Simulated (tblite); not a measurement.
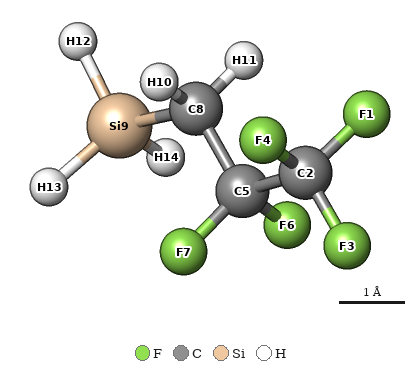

Fig. 1: The starting structure (ball-and-stick view, seen at an oblique angle; atoms are numbered from 1 in the order of the input). Bond lengths as drawn: C–C 1.52 to 1.53 Å, C–F 1.35 to 1.37 Å, C–H 1.09 Å, C–Si 1.86 Å and H–Si 1.49 Å.

# Geometry relaxation of C₃H₅F₅Si

The run: geometry relaxation of C₃H₅F₅Si, SMILES FC(F)(F)C(F)(F)C[SiH3]. Method and program: GFN2-xTB geometry optimisation, gas phase (tblite 0.8.0).

The input
```
{"job": {"xc": "GFN2-xTB", "basis": "xTB", "kind": "relax"}, "charge": 0, "multiplicity": 1}
F      2.186000     0.640100    -1.460500
C      1.985100    -0.292500    -0.509700
F      2.710600    -1.392900    -0.859200
F      2.547100     0.195600     0.628600
C      0.501500    -0.613200    -0.298000
F     -0.024100    -1.121400    -1.459200
F      0.352800    -1.573400     0.640900
C     -0.281600     0.629600     0.106600
Si    -2.096000     0.320400     0.358500
H      0.120200     1.027100     1.038700
H     -0.179100     1.395500    -0.668700
H     -2.757500     1.595000     0.750800
H     -2.330900    -0.657800     1.454900
H     -2.734800    -0.152500    -0.896800
```

The first line tells a small driver script what to run in tblite; the rest is the geometry in Å.

Run on 1 CPU thread, shared host.

Run as:
```bash
OMP_NUM_THREADS=1 python <driver script> task.json out
```

Output
```
step      E/eV     max force
  0    -935.18670    2.174
  1    -935.30270    0.846
  2    -935.32733    0.454
  3    -935.33942    0.285
  4    -935.34428    0.166
  5    -935.34689    0.134
  6    -935.34848    0.135
  7    -935.34946    0.098
  8    -935.35007    0.071
  9    -935.35054    0.062
 10    -935.35102    0.075
 11    -935.35151    0.073
 12    -935.35189    0.048
 13    -935.35212    0.033
 14    -935.35212    0.033
 15    -935.35222    0.029
 16    -935.35257    0.028
 17    -935.35266    0.031
 18    -935.35287    0.027
 19    -935.35299    0.031
 20    -935.35314    0.038
 21    -935.35326    0.040
 22    -935.35340    0.042
 23    -935.35356    0.040
 24    -935.35374    0.040
 25    -935.35394    0.054
 26    -935.35413    0.046
 27    -935.35427    0.028
 28    -935.35436    0.018
 29    -935.35440    0.018
 30    -935.35443    0.019
 31    -935.35447    0.016
 32    -935.35450    0.016
 33    -935.35452    0.015
 34    -935.35454    0.010
 35    -935.35456    0.009
 36    -935.35458    0.012
 37    -935.35460    0.010
 38    -935.35461    0.008
 39    -935.35461    0.006
 40    -935.35462    0.005
 41    -935.35462    0.006
 42    -935.35462    0.004
```

Trajectory as extended XYZ (Å, eV, eV/Å), 12 frames, from step=0 to step=42
```
14
Properties=species:S:1:pos:R:3:forces:R:3 step=0 energy=-935.18670
F     2.1860    0.6401   -1.4605   -0.2390  -0.5170   0.4340
C     1.9851   -0.2925   -0.5097    1.3120  -0.4160   0.0230
F     2.7106   -1.3929   -0.8592   -0.5180   0.8930   0.2270
F     2.5471    0.1956    0.6286   -0.4350  -0.3350  -0.6880
C     0.5015   -0.6132   -0.2980   -1.0740   0.7800  -0.0960
F    -0.0241   -1.1214   -1.4592    0.4130   0.0170   0.3630
F     0.3528   -1.5734    0.6409    0.2780  -0.1170  -0.1430
C    -0.2816    0.6296    0.1066    0.9190   0.3140  -0.2110
Si   -2.0960    0.3204    0.3585   -2.0930  -0.5190   0.2770
H     0.1202    1.0271    1.0387    0.2720  -0.0420  -0.1070
H    -0.1791    1.3955   -0.6687    0.2700  -0.1530   0.0860
H    -2.7575    1.5950    0.7508    0.3740  -0.2870  -0.1320
H    -2.3309   -0.6578    1.4549    0.2120   0.2710  -0.3610
H    -2.7348   -0.1525   -0.8968    0.3090   0.1120   0.3280
14
Properties=species:S:1:pos:R:3:forces:R:3 step=3 energy=-935.33942
F     2.1789    0.6246   -1.4515   -0.0460  -0.0250  -0.0610
C     1.9997   -0.3050   -0.5062   -0.1900   0.0820   0.0110
F     2.7017   -1.3740   -0.8556   -0.0040  -0.1000  -0.0230
F     2.5372    0.1855    0.6139    0.0180  -0.0240   0.1080
C     0.4805   -0.5872   -0.2987   -0.0090   0.0130   0.0810
F    -0.0078   -1.1212   -1.4475    0.0700   0.0150  -0.0300
F     0.3650   -1.5740    0.6316    0.0820   0.0520  -0.0430
C    -0.2818    0.6424    0.1071   -0.2720   0.0590   0.0630
Si   -2.1597    0.3052    0.3669    0.0500   0.0250  -0.0140
H     0.1378    1.0261    1.0352    0.1330   0.0060  -0.0520
H    -0.1626    1.3941   -0.6701    0.1260   0.0280  -0.0040
H    -2.7424    1.5871    0.7462    0.0330   0.1050   0.0130
H    -2.3224   -0.6526    1.4450    0.0320  -0.1450   0.0940
H    -2.7246   -0.1513   -0.8897   -0.0230  -0.0900  -0.1430
14
Properties=species:S:1:pos:R:3:forces:R:3 step=7 energy=-935.34946
F     2.1713    0.6204   -1.4558   -0.0200   0.0140   0.0180
C     1.9901   -0.3005   -0.5032    0.0000  -0.0010   0.0100
F     2.6902   -1.3761   -0.8544   -0.0960   0.0010   0.0210
F     2.5351    0.1807    0.6199   -0.0180   0.0090  -0.0180
C     0.4741   -0.5807   -0.2941    0.0210  -0.0050  -0.0210
F     0.0012   -1.1179   -1.4492   -0.0090   0.0210  -0.0030
F     0.3742   -1.5705    0.6303   -0.0170   0.0050   0.0300
C    -0.2956    0.6484    0.1104    0.0800  -0.0200  -0.0190
Si   -2.1684    0.3028    0.3672   -0.0260  -0.0170   0.0010
H     0.1522    1.0274    1.0283    0.0000   0.0160   0.0040
H    -0.1486    1.3962   -0.6682   -0.0040   0.0140   0.0080
H    -2.7361    1.5975    0.7468    0.0300  -0.0150  -0.0110
H    -2.3165   -0.6668    1.4504    0.0280  -0.0020  -0.0540
H    -2.7240   -0.1615   -0.9018    0.0320  -0.0210   0.0350
14
Properties=species:S:1:pos:R:3:forces:R:3 step=11 energy=-935.35151
F     2.1655    0.6227   -1.4538    0.0090  -0.0040   0.0040
C     1.9847   -0.2982   -0.5012   -0.0130  -0.0080  -0.0030
F     2.6706   -1.3807   -0.8515    0.0280  -0.0230  -0.0150
F     2.5320    0.1824    0.6199    0.0100   0.0050   0.0010
C     0.4740   -0.5797   -0.2940   -0.0460   0.0250   0.0250
F     0.0015   -1.1136   -1.4507   -0.0120  -0.0100   0.0170
F     0.3731   -1.5676    0.6343   -0.0200   0.0070  -0.0220
C    -0.2911    0.6492    0.1099   -0.0530   0.0450   0.0210
Si   -2.1668    0.3011    0.3662    0.0680   0.0140  -0.0110
H     0.1563    1.0305    1.0270   -0.0030  -0.0030   0.0100
H    -0.1453    1.3995   -0.6664   -0.0030   0.0010  -0.0100
H    -2.7284    1.5978    0.7448    0.0090  -0.0120  -0.0060
H    -2.3089   -0.6736    1.4422    0.0150  -0.0200  -0.0080
H    -2.7179   -0.1701   -0.8999    0.0110  -0.0180  -0.0030
14
Properties=species:S:1:pos:R:3:forces:R:3 step=15 energy=-935.35222
F     2.1642    0.6231   -1.4523    0.0090  -0.0150  -0.0120
C     1.9821   -0.2985   -0.5007    0.0020  -0.0040   0.0000
F     2.6651   -1.3835   -0.8514    0.0190   0.0100  -0.0050
F     2.5314    0.1833    0.6192    0.0090  -0.0160   0.0040
C     0.4710   -0.5774   -0.2926   -0.0080   0.0080   0.0030
F     0.0000   -1.1126   -1.4494   -0.0250   0.0040   0.0140
F     0.3702   -1.5659    0.6342   -0.0280   0.0060   0.0000
C    -0.2919    0.6528    0.1109    0.0070   0.0180   0.0020
Si   -2.1625    0.3010    0.3651    0.0050  -0.0050  -0.0020
H     0.1573    1.0317    1.0280   -0.0050   0.0100   0.0110
H    -0.1446    1.4011   -0.6667   -0.0020   0.0130  -0.0060
H    -2.7245    1.5962    0.7433   -0.0070   0.0070   0.0020
H    -2.3044   -0.6771    1.4375    0.0150  -0.0220   0.0070
H    -2.7140   -0.1745   -0.8984    0.0080  -0.0150  -0.0180
14
Properties=species:S:1:pos:R:3:forces:R:3 step=19 energy=-935.35299
F     2.1663    0.6187   -1.4548   -0.0070   0.0070   0.0100
C     1.9831   -0.3009   -0.5013   -0.0020  -0.0120   0.0000
F     2.6708   -1.3827   -0.8531   -0.0220  -0.0210   0.0030
F     2.5334    0.1787    0.6194   -0.0080   0.0040  -0.0080
C     0.4694   -0.5747   -0.2914   -0.0170   0.0090  -0.0020
F    -0.0089   -1.1098   -1.4453    0.0040   0.0150  -0.0060
F     0.3606   -1.5625    0.6351    0.0070   0.0100   0.0140
C    -0.2911    0.6581    0.1117    0.0070   0.0010  -0.0010
Si   -2.1625    0.2989    0.3647    0.0240   0.0000  -0.0050
H     0.1557    1.0363    1.0308   -0.0050   0.0080  -0.0160
H    -0.1447    1.4061   -0.6673    0.0010  -0.0010   0.0200
H    -2.7259    1.5947    0.7430   -0.0060  -0.0170  -0.0020
H    -2.2978   -0.6826    1.4367    0.0110   0.0010  -0.0130
H    -2.7090   -0.1789   -0.9016    0.0120  -0.0040   0.0060
14
Properties=species:S:1:pos:R:3:forces:R:3 step=22 energy=-935.35340
F     2.1661    0.6172   -1.4540   -0.0020  -0.0090  -0.0060
C     1.9826   -0.3042   -0.5020   -0.0150   0.0130   0.0060
F     2.6698   -1.3867   -0.8536   -0.0420   0.0010   0.0060
F     2.5331    0.1765    0.6180    0.0020  -0.0080   0.0070
C     0.4676   -0.5724   -0.2907    0.0050   0.0000   0.0020
F    -0.0140   -1.1050   -1.4441    0.0080  -0.0030  -0.0030
F     0.3558   -1.5578    0.6382    0.0110   0.0000  -0.0030
C    -0.2906    0.6612    0.1122    0.0160   0.0110  -0.0010
Si   -2.1595    0.2975    0.3637    0.0160  -0.0010  -0.0040
H     0.1546    1.0412    1.0303    0.0110   0.0030   0.0130
H    -0.1443    1.4099   -0.6647    0.0020   0.0120  -0.0140
H    -2.7276    1.5895    0.7421   -0.0170   0.0080   0.0050
H    -2.2913   -0.6852    1.4330    0.0060  -0.0170   0.0120
H    -2.7030   -0.1822   -0.9014   -0.0010  -0.0110  -0.0200
14
Properties=species:S:1:pos:R:3:forces:R:3 step=26 energy=-935.35413
F     2.1653    0.6123   -1.4548    0.0110   0.0010  -0.0090
C     1.9782   -0.3066   -0.5015    0.0090   0.0040   0.0000
F     2.6554   -1.3948   -0.8533   -0.0070  -0.0100  -0.0040
F     2.5335    0.1705    0.6175    0.0100  -0.0010   0.0040
C     0.4649   -0.5667   -0.2889   -0.0060   0.0210   0.0060
F    -0.0205   -1.0973   -1.4422    0.0090  -0.0070   0.0170
F     0.3502   -1.5497    0.6424    0.0000  -0.0030  -0.0160
C    -0.2863    0.6708    0.1132   -0.0300   0.0120   0.0070
Si   -2.1523    0.2943    0.3611   -0.0450  -0.0040   0.0080
H     0.1566    1.0508    1.0328    0.0170  -0.0070  -0.0040
H    -0.1421    1.4201   -0.6638    0.0130  -0.0050  -0.0060
H    -2.7350    1.5808    0.7415   -0.0020  -0.0170  -0.0030
H    -2.2771   -0.6940    1.4286    0.0070   0.0100  -0.0100
H    -2.6915   -0.1910   -0.9059    0.0130   0.0060   0.0100
14
Properties=species:S:1:pos:R:3:forces:R:3 step=30 energy=-935.35443
F     2.1672    0.6103   -1.4559    0.0140  -0.0010   0.0030
C     1.9773   -0.3068   -0.5013    0.0000   0.0010  -0.0010
F     2.6482   -1.3990   -0.8535   -0.0040   0.0010   0.0010
F     2.5354    0.1680    0.6174    0.0110   0.0000  -0.0070
C     0.4631   -0.5622   -0.2874    0.0040  -0.0060  -0.0020
F    -0.0218   -1.0949   -1.4397   -0.0020   0.0030  -0.0050
F     0.3481   -1.5466    0.6423   -0.0010   0.0040   0.0060
C    -0.2879    0.6756    0.1144    0.0040  -0.0080  -0.0020
Si   -2.1536    0.2929    0.3609    0.0050   0.0040   0.0010
H     0.1591    1.0537    1.0329   -0.0050   0.0010  -0.0020
H    -0.1399    1.4233   -0.6638   -0.0050  -0.0020   0.0030
H    -2.7394    1.5762    0.7414   -0.0170   0.0070   0.0050
H    -2.2708   -0.6969    1.4264   -0.0020  -0.0030   0.0060
H    -2.6857   -0.1939   -0.9073   -0.0010   0.0000  -0.0060
14
Properties=species:S:1:pos:R:3:forces:R:3 step=34 energy=-935.35454
F     2.1712    0.6094   -1.4560   -0.0030  -0.0020  -0.0030
C     1.9776   -0.3069   -0.5015    0.0060  -0.0040  -0.0010
F     2.6446   -1.4014   -0.8536    0.0050  -0.0060  -0.0020
F     2.5389    0.1670    0.6159    0.0000  -0.0040   0.0030
C     0.4629   -0.5610   -0.2871    0.0030   0.0030  -0.0010
F    -0.0226   -1.0933   -1.4394    0.0040  -0.0010   0.0000
F     0.3473   -1.5446    0.6434    0.0050   0.0000  -0.0020
C    -0.2883    0.6763    0.1146    0.0010   0.0060   0.0010
Si   -2.1541    0.2932    0.3612   -0.0030  -0.0010   0.0010
H     0.1591    1.0549    1.0325   -0.0040   0.0010   0.0080
H    -0.1401    1.4240   -0.6632   -0.0070   0.0040  -0.0060
H    -2.7453    1.5749    0.7422   -0.0040  -0.0090  -0.0010
H    -2.2687   -0.6982    1.4264   -0.0040   0.0060  -0.0020
H    -2.6832   -0.1947   -0.9086    0.0000   0.0050   0.0050
14
Properties=species:S:1:pos:R:3:forces:R:3 step=38 energy=-935.35461
F     2.1733    0.6082   -1.4566    0.0000  -0.0050  -0.0010
C     1.9790   -0.3078   -0.5019   -0.0040   0.0000   0.0000
F     2.6440   -1.4038   -0.8542    0.0010   0.0040   0.0010
F     2.5410    0.1654    0.6155    0.0000  -0.0050  -0.0020
C     0.4637   -0.5598   -0.2871   -0.0010   0.0040   0.0020
F    -0.0220   -1.0924   -1.4394    0.0030   0.0020   0.0030
F     0.3481   -1.5434    0.6436    0.0030   0.0020  -0.0020
C    -0.2882    0.6776    0.1148   -0.0020  -0.0010   0.0000
Si   -2.1544    0.2934    0.3616    0.0060  -0.0010  -0.0010
H     0.1580    1.0559    1.0337   -0.0010   0.0030  -0.0070
H    -0.1421    1.4251   -0.6639    0.0010   0.0000   0.0060
H    -2.7500    1.5726    0.7427    0.0000   0.0000   0.0010
H    -2.2689   -0.6976    1.4264   -0.0030  -0.0010   0.0040
H    -2.6822   -0.1938   -0.9084   -0.0040   0.0000  -0.0030
14
Properties=species:S:1:pos:R:3:forces:R:3 step=42 energy=-935.35462
F     2.1738    0.6074   -1.4570    0.0000   0.0020   0.0000
C     1.9790   -0.3080   -0.5020    0.0030   0.0000   0.0000
F     2.6437   -1.4041   -0.8543   -0.0010  -0.0030  -0.0010
F     2.5416    0.1643    0.6154    0.0010   0.0010   0.0010
C     0.4639   -0.5592   -0.2869    0.0000  -0.0010  -0.0010
F    -0.0216   -1.0918   -1.4391   -0.0010   0.0000  -0.0020
F     0.3485   -1.5429    0.6436    0.0000   0.0000   0.0020
C    -0.2883    0.6778    0.1148    0.0000   0.0010   0.0000
Si   -2.1542    0.2930    0.3615   -0.0030  -0.0020   0.0000
H     0.1577    1.0568    1.0333    0.0010   0.0020   0.0010
H    -0.1423    1.4257   -0.6633    0.0000   0.0010  -0.0010
H    -2.7509    1.5718    0.7428    0.0020  -0.0010   0.0000
H    -2.2691   -0.6977    1.4268   -0.0010   0.0000   0.0000
H    -2.6823   -0.1938   -0.9088   -0.0010   0.0000   0.0000
```

Key numbers

```tsv
quantity	value
outcome	converged
total energy	−935.3546 eV
peak memory	0.18 GiB
```

The GFN2-xTB geometry optimisation behind this (14 atoms in its input) needed 0.2 s (wall time) on one thread of Arm Neoverse V2. The machine was shared, so the time is rough.
